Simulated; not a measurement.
**Single-point calculation of CaGe2Au2**

The run: single-point calculation of CaGe2Au2 (I4/mmm, 5 atoms in the cell). Method and program: DFT PBEsol, scalar-relativistic, plane waves, PAW, no spin polarisation.

It belongs to a series of runs on one base structure; here: states of the whole zone by energy, transport at constant relaxation time. Figures and captions count atoms from 1; the log counts them from 0 in places.

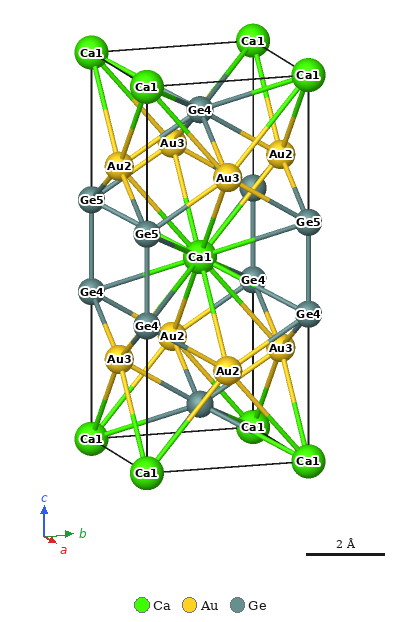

*The input geometry (ball-and-stick view of the cell 2 times as large as that of the calculation, set on its symmetry axes, seen slightly off an axis; atoms are numbered from 1 in the order of the input).*

Input file:
```yaml
crystal:
  lattice:
    - [-2.2131201339, 2.2131201339, 5.1237002132]
    - [2.2131201339, -2.2131201339, 5.1237002132]
    - [2.2131201339, 2.2131201339, -5.1237002132]
  atoms:
    - { symbol: Ca, position: [0.0, 0.0, 0.0] }
    - { symbol: Au, position: [0.75, 0.25, 0.5] }
    - { symbol: Au, position: [0.25, 0.75, 0.5] }
    - { symbol: Ge, position: [0.3811963756, 0.3811963756, 0.0] }
    - { symbol: Ge, position: [0.6188036244, 0.6188036244, 0.0] }
basis:
  ecutwfc: 420
  ecutrho_ratio: 4
kpoints:
  mp_grid: { grid: [10, 10, 10] }
hamiltonian:
  xc: pbesol
scf:
  occupations: { method: gaussian, width: 0.05 }
output:
  forces: true
  stress: true
  eigenvalues: true
  states_by_energy: { minimum_broadening: 0.05 }
```

Machine: 8 threads of Arm Neoverse N1, 60 GiB of memory available, shared host.

Launch command:
```bash
dft run input.yaml --threads 8 --pin off --max-ram 15360MiB --backend cpu --events-out ev --progress --plain --runs-dir out
```

Output:
```
Engine: dft, aarch64-unknown-linux-gnu
Pseudopotentials: kind: paw
Pseudopotential: Ca, paw, valence charge 10, recommended cutoff 420 eV (normal), Ca.paw
Pseudopotential: Au, paw, valence charge 19, recommended cutoff 420 eV (normal), Au.paw
Pseudopotential: Ge, paw, valence charge 14, recommended cutoff 420 eV (normal), Ge.paw
Functional definition: PBEsol
  exchange = pbesol_x
  correlation = pbesol_c
Crystal: 5 atoms, lattice volume = 100.381 Å³
Basis set: ecut = 420 eV, 1977 PW (Γ), exchange–correlation on 90×90×90 points (8 copies of the dense FFT grid, shifted against one another)
Bands: 46, of which v1, the nominal top of the filled ones, is band 38 counted from 1 (37 counted from 0)
Symmetry: 16 space group operations
Space group: I4/mmm (ITA 139), of the structure as read, at distance tolerance 4.6e-5 Å
k-points: 102 of 1000
Non-local potential: Ca, projectors of the file, l = 0: 3, l = 1: 2, l = 2: 2
Non-local potential: Au, projectors of the file, l = 0: 3, l = 1: 2, l = 2: 2, l = 3: 1
Non-local potential: Ge, projectors of the file, l = 0: 2, l = 1: 2, l = 2: 3, l = 3: 1
PAW form: soft (Blöchl's): semilocal exchange-correlation on the pseudo side does not see the compensation charge
PAW frozen core: Ca, regenerated for the run's functional, and the local potential with it (the file was generated under x = pbe(κ = 0.804, μ = 0.2195149727645171), c = pbe(β = 0.06672455060314922))
PAW frozen core: Au, regenerated for the run's functional, and the local potential with it (the file was generated under x = pbe(κ = 0.804, μ = 0.2195149727645171), c = pbe(β = 0.06672455060314922))
PAW frozen core: Ge, regenerated for the run's functional, and the local potential with it (the file was generated under x = pbe(κ = 0.804, μ = 0.2195149727645171), c = pbe(β = 0.06672455060314922))
PAW one-centre angular grid: Ca, 110 points (default); XC on 64 Gauss nodes
PAW one-centre angular grid: Au, 590 points (default); XC on 64 Gauss nodes
PAW one-centre angular grid: Ge, 590 points (default); XC on 64 Gauss nodes
Initial density: superposition of atomic densities (neutral atoms: chi_scale 0, normalization atom), corrected by the library's trained network
Initial wavefunctions: pseudopotential atomic-orbital guess
Functional: x = pbesol(κ = 0.804, μ = 0.12345679012345678), c = pbesol(β = 0.046)
SCF iter   1: F=—  HF=-36317.319167 eV  |F-HF|=—  |Δ(HF+E_count)|=         —  Δρ=3.44e-3  dr2=1.04e-2  ethr=1.77e-3  ⟨swp⟩=6.9  Hψ=18575  notcnv=0  defer=18
preconditioner: auto → Kerker (q_TF=auto, 2.605 Å⁻¹)  [metal: Δε(μ)=0.007 eV  Ē_g=16.707 eV  σ=0.050 eV  W_gap=0.08  n_scr=32 (ndim 8)  ℏωp=28.2 eV  f_vac=0.000  D(μ)=1.28/eV (n_scr^D=2)]
SCF iter   2: F=—  HF=-36317.317668 eV  |F-HF|=—  |Δ(HF+E_count)|=   1.50e-3  Δρ=1.66e-3  dr2=2.95e-3  ethr=1.37e-5  ⟨swp⟩=2.0  Hψ=8825  notcnv=0  defer=240
SCF iter   3: F=—  HF=-36317.317092 eV  |F-HF|=—  |Δ(HF+E_count)|=   5.76e-4  Δρ=6.36e-4  dr2=6.95e-4  ethr=3.89e-6  ⟨swp⟩=2.1  Hψ=6052  notcnv=0  defer=240
SCF iter   4: F=—  HF=-36317.316958 eV  |F-HF|=—  |Δ(HF+E_count)|=   1.34e-4  Δρ=2.05e-4  dr2=7.43e-5  ethr=9.15e-7  ⟨swp⟩=2.0  Hψ=7365  notcnv=0  defer=240
SCF iter   5: F=—  HF=-36317.317111 eV  |F-HF|=—  |Δ(HF+E_count)|=   1.53e-4  Δρ=8.34e-5  dr2=6.92e-6  ethr=9.78e-8  ⟨swp⟩=2.0  Hψ=7367  notcnv=0  defer=240
SCF iter   6: F=—  HF=-36317.317112 eV  |F-HF|=—  |Δ(HF+E_count)|=   7.45e-7  Δρ=2.61e-5  dr2=6.77e-7  ethr=9.11e-9  ⟨swp⟩=2.0  Hψ=7369  notcnv=0  defer=240
SCF iter   7: F=—  HF=-36317.317112 eV  |F-HF|=—  |Δ(HF+E_count)|=   9.44e-8  Δρ=8.98e-6  dr2=1.81e-7  ethr=1.32e-10  ⟨swp⟩=8.7  Hψ=20978  notcnv=0
SCF iter   8: F=-36317.317112 eV  HF=-36317.317112 eV  |F-HF|=6.40e-9  |Δ(HF+E_count)|=   1.90e-8  Δρ=2.36e-6  dr2=1.05e-8  ethr=1.32e-10  ⟨swp⟩=4.1  Hψ=13707  notcnv=0
SCF 1 converged in 8 iterations: F = -36317.317112 eV  dr2 = 1.05e-8
  greatest PAW one-centre occupation: 1.001 electrons in one spin orbital (limit 2), on the Au atom at site 2 (counted from 0), in its partial waves of l = 0
NSCF: frozen V_eff on 8 k-points
SCF converged after 8 iterations
Free energy (F): -36317.317112 eV
Harris-Foulkes:  -36317.317112 eV  (|F-HF|=6.40e-9)
Internal energy: -36317.315541 eV  (E = F + TS)
E sigma→0 (E₀):  -36317.316326 eV
Entropy (-TS):   -0.001571 eV (-0.314 meV/atom)
Fermi energy:    13.406688 eV
--- Per-component energies (eV) ---
  E_band       = -966.428613
  E_kinetic    = 1711.508902
  E_local      = -10181.724699  (includes V_loc(G=0)·N_el)
  E_nonlocal   = 1055.944869
  E_hartree    = 4358.307016
  E_xc         = -741.403387
  E_vxc        = -852.303294  (∫ρ·V_xc dr)
  E_paw        = -23924.830765  (= ΣΔE_a)
  E_vpaw       = -1416.471646  (= ΣTr[D̂ρ^β])
  E_aug_tail   = 0.003428  (compensation charges beyond the density's cutoff)
  E_ewald      = -8597.694529
  E_core_change = 2.573625  (= ΣΔE_core)
  E_smearing   = -0.001571  (= −TS)
  E_closure    = 0.000000  (closes the sum)
  Σ components = -36317.317112   (vs F -36317.317112, Δ=0.00e0)
--- Forces (eV/Å), atoms counted from 1 ---
  atom   1  Ca    -0.00000000     0.00000000    -0.00000000
  atom   2  Au    -0.00000000     0.00000000     0.00000000
  atom   3  Au    -0.00000000    -0.00000000     0.00000000
  atom   4  Ge     0.00000000    -0.00000000     0.01221717
  atom   5  Ge    -0.00000000     0.00000000    -0.01221717
  max |Σ_I F_I| component: 1.39e-17 eV/Å
--- Stress (GPa, compression-positive) ---
        0.168350       0.000000      -0.000000
        0.000000       0.168350      -0.000000
        0.000000       0.000000       0.116712
  P = ⅓ Tr σ = 0.1511 GPa (1.511 kbar)
--- Band table (eV; the first three rows and the last of 102) ---
  k-point 0: bands = ["-92.8637", "-92.8616", "-44.2734", "-44.2734", "-44.2550", "-44.2478", "-44.2335", "-44.2335", "-27.7060", "-11.3921", "-11.3051", "-11.3051", "-11.2445", "-11.2354", "-11.2326", "-11.2168", "-11.2109", "-11.2109", "-11.1500", "-8.7974", "-8.7974", "-8.7958", "1.7563", "4.5684", "6.5897", "7.3335", "7.3953", "7.3953", "8.7575", "8.7575", "9.0479", "9.2122", "9.3861", "9.8139", "10.2747", "11.9737", "11.9737", "14.0558", "14.3399", "14.3399", "14.4636", "15.5510", "16.6953", "17.2722", "17.3384", "18.1838"]
  k-point 1: bands = ["-92.8636", "-92.8617", "-44.2738", "-44.2693", "-44.2547", "-44.2481", "-44.2377", "-44.2331", "-27.7058", "-11.3921", "-11.3056", "-11.3053", "-11.2444", "-11.2351", "-11.2327", "-11.2170", "-11.2113", "-11.2109", "-11.1499", "-8.8000", "-8.7994", "-8.7955", "1.8828", "4.6104", "6.6717", "7.2637", "7.4864", "7.4910", "8.4038", "8.7411", "9.0095", "9.2834", "9.6221", "9.7715", "9.8029", "11.5847", "11.8523", "13.2337", "13.7748", "15.3180", "15.5151", "15.9912", "16.9578", "17.0587", "17.5039", "18.2567"]
  k-point 2: bands = ["-92.8633", "-92.8619", "-44.2748", "-44.2585", "-44.2537", "-44.2490", "-44.2487", "-44.2323", "-27.7053", "-11.3920", "-11.3069", "-11.3059", "-11.2441", "-11.2342", "-11.2328", "-11.2177", "-11.2124", "-11.2110", "-11.1494", "-8.8065", "-8.8045", "-8.7946", "2.2241", "4.7160", "6.6746", "7.3552", "7.7399", "7.7562", "8.0545", "8.4032", "8.8944", "9.0416", "9.0780", "9.6142", "10.0290", "11.3011", "11.6431", "12.4228", "13.1323", "16.3047", "16.4699", "16.7191", "17.1464", "17.2802", "17.4284", "18.6822"]
  k-point 101: bands = ["-92.8637", "-92.8616", "-44.2734", "-44.2734", "-44.2550", "-44.2478", "-44.2335", "-44.2335", "-27.7059", "-11.3925", "-11.3064", "-11.3064", "-11.2479", "-11.2322", "-11.2290", "-11.2204", "-11.2095", "-11.2095", "-11.1492", "-8.8022", "-8.7971", "-8.7971", "2.8971", "2.9060", "6.7965", "7.3440", "7.5071", "7.5071", "8.1322", "8.6369", "8.6369", "8.7840", "9.3869", "10.2745", "11.4051", "11.4051", "13.4313", "13.6738", "14.4692", "15.4728", "16.5397", "16.6346", "16.6346", "16.9940", "17.3894", "17.3894"]
```

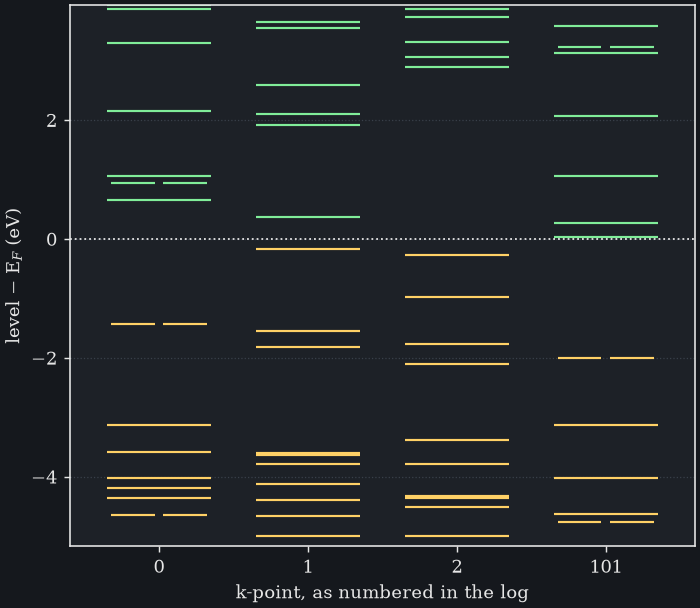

*Kohn–Sham levels near the Fermi level (dotted) at the few k-points that the log prints; levels within 0.02 eV of each other stand side by side.*

The system is metallic on the full mesh.

Key numbers:

- outcome: converged
- space group (tolerance 0.01 Å): I4/mmm (139)
- electrons treated: 76
- free energy: −36317.3171 eV
- Fermi energy: 13.407 eV
- gap on the k-point mesh: none (metallic)
- pressure: 0.15 GPa
- largest force (length of the vector): 0.012 eV/Å
- wall time: 19 min (CPU time 2.4 h)
- peak memory: 2.7 GiB

Spin–orbit coupling is left out, which matters for Au.
